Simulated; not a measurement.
# Ca2C: a trial structure relaxed

Where does Ca2C go from the start given, random cell with space group P222 (No. 16)?

Program: an electronic-structure code. Level of theory: DFT PBE, scalar-relativistic, plane waves, PAW. These are calculated values, not measurements.

## Step 1: Starting point

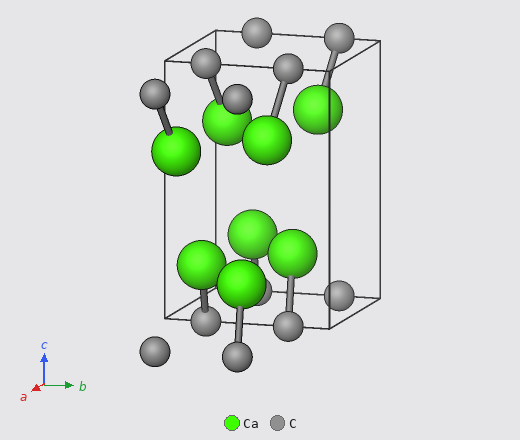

The starting structure, seen slightly off an axis (calcium green, carbon grey). 2×1×1 cells are drawn. Atoms on the faces are drawn again on the opposite ones.

Coordinates:

```xyz
6
Lattice="4.4755 0.0000 0.0000 0.0000 4.6926 0.0000 0.0000 0.0000 7.1196" Properties=species:S:1:pos:R:3 pbc="T T T"
Ca    3.3566    3.2774    1.7799
Ca    3.3566    1.4152    5.3397
Ca    1.1189    3.2774    5.3397
Ca    1.1189    1.4152    1.7799
C     0.0000    3.5195    0.0000
C     0.0000    1.1732    0.0000
```

## Step 2: A loose first relaxation

The input, input.yaml:

```yaml
crystal:
  lattice:
    - [4.4754988251, 0.0, 0.0]
    - [0.0, 4.6926447751, 0.0]
    - [0.0, 0.0, 7.1196424152]
  atoms:
    - { symbol: Ca, position: [0.75, 0.6984158998, 0.25] }
    - { symbol: Ca, position: [0.75, 0.3015841002, 0.75] }
    - { symbol: Ca, position: [0.25, 0.6984158998, 0.75] }
    - { symbol: Ca, position: [0.25, 0.3015841002, 0.25] }
    - { symbol: C, position: [0.0, 0.75, 0.0] }
    - { symbol: C, position: [0.0, 0.25, 0.0] }
basis:
  ecutwfc: 420
kpoints:
  mp_grid: { grid: [4, 4, 4] }
hamiltonian:
  xc: pbe
scf:
  occupations: { method: gaussian, width: 0.1 }
  lower_state_search: "off"
output:
  forces: true
  stress: true
  eigenvalues: true
relax:
  adjacent_minimum: "off"
  f_tol: 0.04
  max_steps: 70
  cell: { stress_tol: 0.4 }
```

Launch:

```sh
dft run input.yaml --threads 1 --pin off --max-ram 2560MiB --backend cpu --events-out ev --progress --plain --runs-dir out
```

What it wrote:

```text
Warning: RAYON_NUM_THREADS=1 ignored (pool sized by the plan → 1); use --threads N
Engine: dft, x86_64-unknown-linux-gnu
Pseudopotentials: kind: paw
Pseudopotential: Ca, paw, valence charge 10, recommended cutoff 420 eV (normal), Ca.paw
Pseudopotential: C, paw, valence charge 4, recommended cutoff 420 eV (normal), C.paw
Functional definition: PBE
  parameter kappa = 0.804
  parameter beta = 0.06672455060314922
  exchange = pbe_x(kappa = kappa, mu = beta*pi^2/3)
  correlation = pbe_c(beta = beta)
Crystal: 6 atoms, lattice volume = 149.526 Å³
Basis set: ecut = 420 eV, 2907 PW (Γ), exchange–correlation on 60×64×96 points (8 copies of the dense FFT grid, shifted against one another)
Bands: 30, of which v1, the nominal top of the filled ones, is band 24 counted from 1 (23 counted from 0)
Symmetry: 4 space group operations
Space group: P222 (ITA 16), of the structure as read, at distance tolerance 5.3e-5 Å
k-points: 27 of 64 (time reversal used)
Non-local potential: Ca, projectors of the file, l = 0: 3, l = 1: 2, l = 2: 2
Non-local potential: C, projectors of the file, l = 0: 2, l = 1: 2, l = 2: 1
PAW form: soft (Blöchl's): semilocal exchange-correlation on the pseudo side does not see the compensation charge
PAW one-centre angular grid: Ca, 110 points (default); XC on 64 Gauss nodes
PAW one-centre angular grid: C, 110 points (default); XC on 64 Gauss nodes
Initial density: superposition of atomic densities (neutral atoms: chi_scale 0, normalization atom), corrected by the library's trained network
Initial wavefunctions: pseudopotential atomic-orbital guess
Functional: x = pbe(κ = 0.804, μ = 0.2195149727645171), c = pbe(β = 0.06672455060314922)
SCF iter   1: F=—  HF=-7761.102837 eV  |F-HF|=—  |Δ(HF+E_count)|=         —  Δρ=1.12e-2  dr2=2.15e-1  ethr=1.77e-3  ⟨swp⟩=8.7  Hψ=4186  notcnv=0
preconditioner: auto → Kerker (q_TF=auto, 2.258 Å⁻¹)  [metal: Δε(μ)=0.029 eV  Ē_g=4.491 eV  σ=0.100 eV  W_gap=0.16  n_scr=36 (ndim 8)  ℏωp=12.1 eV  f_vac=0.000  D(μ)=2.93/eV (n_scr^D=16)]
SCF iter   2: F=—  HF=-7761.078920 eV  |F-HF|=—  |Δ(HF+E_count)|=   2.39e-2  Δρ=4.83e-3  dr2=3.36e-2  ethr=4.48e-4  ⟨swp⟩=1.0  Hψ=1026  notcnv=0
SCF iter   3: F=—  HF=-7761.074611 eV  |F-HF|=—  |Δ(HF+E_count)|=   4.31e-3  Δρ=9.92e-4  dr2=2.01e-3  ethr=6.99e-5  ⟨swp⟩=1.9  Hψ=837  notcnv=0
SCF iter   4: F=—  HF=-7761.074808 eV  |F-HF|=—  |Δ(HF+E_count)|=   1.97e-4  Δρ=2.85e-4  dr2=2.11e-4  ethr=4.20e-6  ⟨swp⟩=2.0  Hψ=978  notcnv=0
SCF iter   5: F=—  HF=-7761.074843 eV  |F-HF|=—  |Δ(HF+E_count)|=   3.51e-5  Δρ=9.42e-5  dr2=2.36e-5  ethr=4.39e-7  ⟨swp⟩=3.0  Hψ=1363  notcnv=0
SCF iter   6: F=—  HF=-7761.074927 eV  |F-HF|=—  |Δ(HF+E_count)|=   8.43e-5  Δρ=2.61e-5  dr2=2.44e-6  ethr=4.92e-8  ⟨swp⟩=2.9  Hψ=1348  notcnv=0
SCF iter   7: F=—  HF=-7761.074927 eV  |F-HF|=—  |Δ(HF+E_count)|=   6.86e-8  Δρ=9.84e-6  dr2=2.72e-7  ethr=5.09e-9  ⟨swp⟩=3.0  Hψ=1359  notcnv=0
SCF iter   8: F=-7761.074927 eV  HF=-7761.074927 eV  |F-HF|=2.94e-9  |Δ(HF+E_count)|=   4.16e-8  Δρ=2.88e-6  dr2=2.01e-8  ethr=2.08e-10  ⟨swp⟩=9.0  Hψ=3203  notcnv=0
SCF 1 converged in 8 iterations: F = -7761.074927 eV  dr2 = 2.01e-8
relax step   1: F+E_penalty+E_count = -7761.07492715 eV  Δ(F+E_penalty+E_count) = +0.000e0 eV  max|allowed force component| = 1.168e0 eV/Å  Δτ_max = 0.0000 Å  P = +6.143 GPa  Ω = 149.526 Å³  (8 SCF iters, dr2 threshold 1.00e-7 eV, accepted)
[... from here on, the SCF cycles and remarks between the steps are left out ...]
relax step   2: F+E_penalty+E_count = -7762.30382804 eV  Δ(F+E_penalty+E_count) = -1.229e0 eV  max|allowed force component| = 3.512e-1 eV/Å  Δτ_max = 0.1947 Å  P = +1.934 GPa  Ω = 154.519 Å³  energy of the carried Pulay correction = -2.170e-3 eV  (8 SCF iters, dr2 threshold 6.00e-7 eV, accepted)
relax step   3: F+E_penalty+E_count = -7762.68514985 eV  Δ(F+E_penalty+E_count) = -3.813e-1 eV  max|allowed force component| = 5.207e-1 eV/Å  Δτ_max = 0.0793 Å  P = +0.967 GPa  Ω = 158.863 Å³  energy of the carried Pulay correction = -4.001e-3 eV  (7 SCF iters, dr2 threshold 6.00e-7 eV, accepted)
relax step   4: F+E_penalty+E_count = -7763.07313798 eV  Δ(F+E_penalty+E_count) = -3.880e-1 eV  max|allowed force component| = 1.045e0 eV/Å  Δτ_max = 0.0532 Å  P = +0.436 GPa  Ω = 160.473 Å³  energy of the carried Pulay correction = -4.667e-3 eV  (7 SCF iters, dr2 threshold 6.00e-7 eV, accepted)
relax step   5: F+E_penalty+E_count = -7763.55888591 eV  Δ(F+E_penalty+E_count) = -4.857e-1 eV  max|allowed force component| = 2.002e0 eV/Å  Δτ_max = 0.0476 Å  P = +0.363 GPa  Ω = 160.743 Å³  energy of the carried Pulay correction = -4.778e-3 eV  (8 SCF iters, dr2 threshold 6.00e-7 eV, accepted)
relax step   6: F+E_penalty+E_count = -7764.35309399 eV  Δ(F+E_penalty+E_count) = -7.942e-1 eV  max|allowed force component| = 3.780e0 eV/Å  Δτ_max = 0.0798 Å  P = +0.605 GPa  Ω = 160.046 Å³  energy of the carried Pulay correction = -4.491e-3 eV  (7 SCF iters, dr2 threshold 6.00e-7 eV, accepted)
relax step   7: F+E_penalty+E_count = -7765.84446030 eV  Δ(F+E_penalty+E_count) = -1.491e0 eV  max|allowed force component| = 5.060e0 eV/Å  Δτ_max = 0.1609 Å  P = +3.280 GPa  Ω = 159.865 Å³  energy of the carried Pulay correction = -4.416e-3 eV  (8 SCF iters, dr2 threshold 6.00e-7 eV, accepted)
relax step   8: F+E_penalty+E_count = -7763.93301626 eV  Δ(F+E_penalty+E_count) = +1.911e0 eV  max|allowed force component| = 2.813e1 eV/Å  Δτ_max = 0.1943 Å  P = +14.252 GPa  Ω = 162.033 Å³  energy of the carried Pulay correction = -5.305e-3 eV  (8 SCF iters, dr2 threshold 6.00e-7 eV, rejected (line search))
relax step   9: F+E_penalty+E_count = -7766.52057698 eV  Δ(F+E_penalty+E_count) = -6.761e-1 eV  max|allowed force component| = 4.168e0 eV/Å  Δτ_max = 0.0508 Å  P = +2.307 GPa  Ω = 165.240 Å³  energy of the carried Pulay correction = -6.598e-3 eV  (10 SCF iters, accepted)
relax step  10: F+E_penalty+E_count = -7767.04510334 eV  Δ(F+E_penalty+E_count) = -5.245e-1 eV  max|allowed force component| = 4.811e-1 eV/Å  Δτ_max = 0.0694 Å  P = +2.553 GPa  Ω = 170.576 Å³  energy of the carried Pulay correction = -8.692e-3 eV  (7 SCF iters, dr2 threshold 6.00e-7 eV, accepted)
relax step  11: F+E_penalty+E_count = -7767.38759062 eV  Δ(F+E_penalty+E_count) = -3.425e-1 eV  max|allowed force component| = 1.945e-1 eV/Å  Δτ_max = 0.1011 Å  P = +1.528 GPa  Ω = 173.500 Å³  energy of the carried Pulay correction = -9.810e-3 eV  (6 SCF iters, dr2 threshold 6.00e-7 eV, accepted)
relax step  12: F+E_penalty+E_count = -7767.53215230 eV  Δ(F+E_penalty+E_count) = -1.446e-1 eV  max|allowed force component| = 4.670e-2 eV/Å  Δτ_max = 0.0474 Å  P = +0.672 GPa  Ω = 178.531 Å³  energy of the carried Pulay correction = -1.169e-2 eV  (6 SCF iters, dr2 threshold 6.00e-7 eV, accepted)
relax step  13: F+E_penalty+E_count = -7767.55705878 eV  Δ(F+E_penalty+E_count) = -2.491e-2 eV  max|allowed force component| = 2.783e-2 eV/Å  Δτ_max = 0.0311 Å  P = -0.126 GPa  Ω = 185.517 Å³  energy of the carried Pulay correction = -1.420e-2 eV  (6 SCF iters, dr2 threshold 6.00e-7 eV, accepted)
relax step  14: F+E_penalty+E_count = -7767.78805314 eV  Δ(F+E_penalty+E_count) = -2.310e-1 eV  max|allowed force component| = 7.698e-2 eV/Å  Δτ_max = 0.0000 Å  P = +0.993 GPa  Ω = 185.517 Å³  stress off target by 2.80e0 GPa  SCF on the basis re-selected at this cell (its energy is not comparable with the rows above)  (7 SCF iters)
relax step  15: F+E_penalty+E_count = -7767.88585968 eV  Δ(F+E_penalty+E_count) = -9.781e-2 eV  max|allowed force component| = 3.619e-2 eV/Å  Δτ_max = 0.0240 Å  P = +0.750 GPa  Ω = 186.955 Å³  energy of the carried Pulay correction = -6.355e-4 eV  (6 SCF iters, dr2 threshold 6.00e-7 eV, accepted)
relax step  16: F+E_penalty+E_count = -7767.94887767 eV  Δ(F+E_penalty+E_count) = -6.302e-2 eV  max|allowed force component| = 1.084e-1 eV/Å  Δτ_max = 0.0350 Å  P = +0.269 GPa  Ω = 189.374 Å³  energy of the carried Pulay correction = -1.722e-3 eV  (6 SCF iters, dr2 threshold 6.00e-7 eV, accepted)
relax step  17: F+E_penalty+E_count = -7767.96458701 eV  Δ(F+E_penalty+E_count) = -1.571e-2 eV  max|allowed force component| = 1.766e-1 eV/Å  Δτ_max = 0.0341 Å  P = +0.055 GPa  Ω = 191.939 Å³  energy of the carried Pulay correction = -2.936e-3 eV  (6 SCF iters, dr2 threshold 6.00e-7 eV, accepted)
relax step  18: F+E_penalty+E_count = -7767.96515481 eV  Δ(F+E_penalty+E_count) = -5.678e-4 eV  max|allowed force component| = 2.350e-2 eV/Å  Δτ_max = 0.0081 Å  P = +0.007 GPa  Ω = 191.636 Å³  energy of the carried Pulay correction = -2.797e-3 eV  (4 SCF iters, dr2 threshold 6.00e-7 eV, accepted)
relax step  19: F+E_penalty+E_count = -7767.97534855 eV  Δ(F+E_penalty+E_count) = -1.019e-2 eV  max|allowed force component| = 2.766e-2 eV/Å  Δτ_max = 0.0000 Å  P = +0.044 GPa  Ω = 191.636 Å³  stress off target by 1.52e-1 GPa  SCF on the basis re-selected at this cell (its energy is not comparable with the rows above)  (5 SCF iters)
basis re-selected at this cell: Δ(F+E_penalty+E_count) = -1.019e-2 eV, ΔP = +0.038 GPa vs the last step (what re-selecting the basis moved, of the pressure what is left beyond the Pulay correction that the steps carried, after the strain that the cell walked since its last selection, with what the two solves' SCF thresholds leave and, on support functions, any second-order correction that the steps lacked; it is no measure of the basis error at this ecutwfc). The dense FFT grid was sized anew with the basis: this SCF ran on 45×32×45 points, the steps before it on 40×36×45, so part of this shift can come from that change (see relax.cell in the input reference). This SCF's stress stands 1.52e-1 GPa from its target on what of the cell is left free (relax.cell.stress_tol is 4.00e-1 GPa) and its largest allowed force component is 2.77e-2 eV/Å (relax.f_tol is 4.00e-2 eV/Å): within both
SCF converged after 5 iterations
Free energy (F): -7767.975349 eV
Harris-Foulkes:  -7767.975349 eV  (|F-HF|=1.16e-9)
Internal energy: -7767.947485 eV  (E = F + TS)
E sigma→0 (E₀):  -7767.961417 eV
Entropy (-TS):   -0.027864 eV (-4.644 meV/atom)
Fermi energy:    4.947157 eV
--- Per-component energies (eV) ---
  E_band       = -723.935531
  E_kinetic    = 1277.970141
  E_local      = -3887.854788  (includes V_loc(G=0)·N_el)
  E_nonlocal   = 310.693774
  E_hartree    = 1320.587847
  E_xc         = -639.236158
  E_vxc        = -795.764970  (∫ρ·V_xc dr)
  E_paw        = -3630.716960  (= ΣΔE_a)
  E_vpaw       = -270.156080  (= ΣTr[D̂ρ^β])
  E_aug_tail   = -0.000012  (compensation charges beyond the density's cutoff)
  E_ewald      = -2519.391330
  E_smearing   = -0.027864  (= −TS)
  E_closure    = -0.000000  (closes the sum)
  Σ components = -7767.975349   (vs F -7767.975349, Δ=0.00e0)
--- Forces (eV/Å), atoms counted from 1 ---
  atom   1  Ca     0.00258512    -0.00287659    -0.00226686
  atom   2  Ca     0.00258512     0.00287659     0.00226686
  atom   3  Ca    -0.00258512    -0.00287659     0.00226686
  atom   4  Ca    -0.00258512     0.00287659    -0.00226686
  atom   5  C      0.00000000     0.02765979     0.00000000
  atom   6  C      0.00000000    -0.02765979     0.00000000
  max |Σ_I F_I| component: 8.67e-19 eV/Å
--- Stress (GPa, compression-positive) ---
        0.151774       0.000000       0.000000
        0.000000      -0.024659       0.000000
        0.000000       0.000000       0.006049
  P = ⅓ Tr σ = 0.0444 GPa (0.444 kbar)
--- Band table (eV; the first three rows and the last of 27) ---
  k-point 0: bands = ["-37.0860", "-37.0770", "-37.0767", "-37.0697", "-18.1459", "-18.1386", "-18.1202", "-18.1082", "-18.1067", "-18.1012", "-18.0982", "-18.0769", "-18.0431", "-18.0111", "-18.0111", "-17.9914", "-9.8217", "-0.4877", "0.3510", "0.3603", "0.4915", "2.3909", "4.7646", "4.7805", "4.8469", "5.0629", "5.7469", "6.4309", "6.8187", "7.1388"]
[... 3 lines left out ...]
--- Relaxed structure (17 steps of the walk, 16 accepted, 2 SCFs on fresh bases) ---
  F+E_penalty+E_count = -7767.97534855 eV   max|allowed force component| = 2.766e-2 eV/Å   (the final SCF, on the basis selected at the relaxed cell)
  cell:  # Å, volume = 191.6357 Å³
    - [6.481373857479629, 0.0, 0.0]
    - [0.0, 4.539947984847399, 0.0]
    - [0.0, 0.0, 6.512659884448403]
  atoms:
    - { symbol: Ca, position: [0.7457339599671149, 0.7300119480000208, 0.2544941032063811] }
    - { symbol: Ca, position: [0.7457339599671149, 0.26998805199997916, 0.745505896793619] }
    - { symbol: Ca, position: [0.2542660400328853, 0.7300119480000208, 0.745505896793619] }
    - { symbol: Ca, position: [0.25426604003288533, 0.2699880519999791, 0.2544941032063811] }
    - { symbol: C, position: [8.075093711006832e-19, 0.8603266804636742, 8.121772484309463e-20] }
    - { symbol: C, position: [8.0750937110068345e-19, 0.13967331953632597, 8.121772484309333e-20] }
```

Run time: 1.7 min. Hardware: 1 thread of Intel Xeon 6975P-C (Granite Rapids), shared host; peak memory 0.45 GiB.

Step by step:

```
step  E - E(step 1) (eV/cell)  largest force component (eV/Å)  pressure (GPa)  volume (Å³)
   1                   0.0000                          1.1680            6.14       149.53
   2                  -1.2289                          0.3512            1.93       154.52
   3                  -1.6102                          0.5207            0.97       158.86
   4                  -1.9982                          1.0447            0.44       160.47
   5                  -2.4840                          2.0020            0.36       160.74
   6                  -3.2782                          3.7804            0.60       160.05
   7                  -4.7695                          5.0602            3.28       159.86
   8                  -2.8581                         28.1257           14.25       162.03
   9                  -5.4457                          4.1677            2.31       165.24
  10                  -5.9702                          0.4811            2.55       170.58
  11                  -6.3127                          0.1945            1.53       173.50
  12                  -6.4572                          0.0467            0.67       178.53
  13                  -6.4821                          0.0278           -0.13       185.52
  14                  -6.7131                          0.0770            0.99       185.52
  15                  -6.8109                          0.0362            0.75       186.96
  16                  -6.8740                          0.1084            0.27       189.37
  17                  -6.8897                          0.1766            0.06       191.94
  18                  -6.8902                          0.0235            0.01       191.64
  19                  -6.9004                          0.0277            0.04       191.64
```

Step 1 is the start. Steps 14, 19 each repeat the geometry before them on a plane-wave basis chosen anew, so the energy can jump there without any move. Step 8 was tried and not accepted.

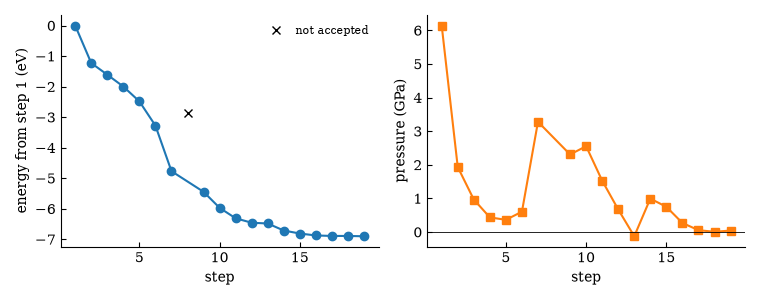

Energy and pressure along the relaxation.

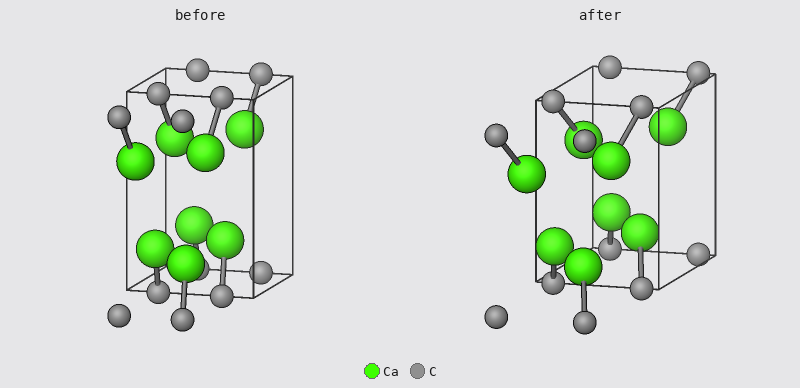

The structure before (left) and after (right) the relaxation, drawn at the same scale.

|  | before | after | change |
| --- | --- | --- | --- |
| a (Å) | 4.475 | 6.481 | +44.8 % |
| b (Å) | 4.693 | 4.540 | -3.3 % |
| c (Å) | 7.120 | 6.513 | -8.5 % |
| volume (Å³/atom) | 24.92 | 31.94 | +28.2 % |
| shortest distance (Å) | 2.116 | 1.268 | -40.1 % |
| space group (0.01 Å) | P222 | P222 | same |

Forces and stress were held to the start's 4 operations: a distortion of lower symmetry was not tested.

[end of part 1 of 2]
